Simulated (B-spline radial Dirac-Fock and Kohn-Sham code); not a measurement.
Neutral fermium. The calculation used the relativistic binary-encounter-Bethe model (direct ionisation alone) (a B-spline radial atomic code). The model is low by up to a factor of two for deep shells of heavy atoms.

Before looking at the plot, say what to expect. Its caption: Inner-shell ionisation cross sections by electron impact.

L1 (bound by 27.80 keV) is largest at 1.0 MeV among the points computed, 39.6 b; L3 (bound by 21.02 keV) is largest at 1.0 MeV among the points computed, 122 b; M3 (bound by 5.475 keV) is largest at 30 keV among the points computed, 1420 b.

The result:

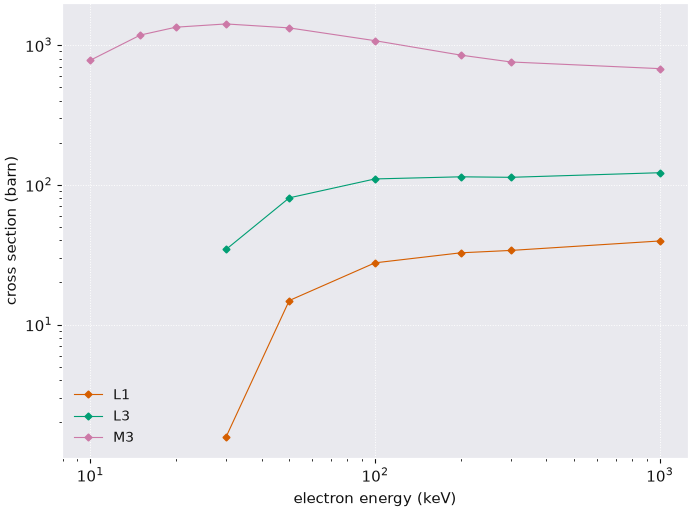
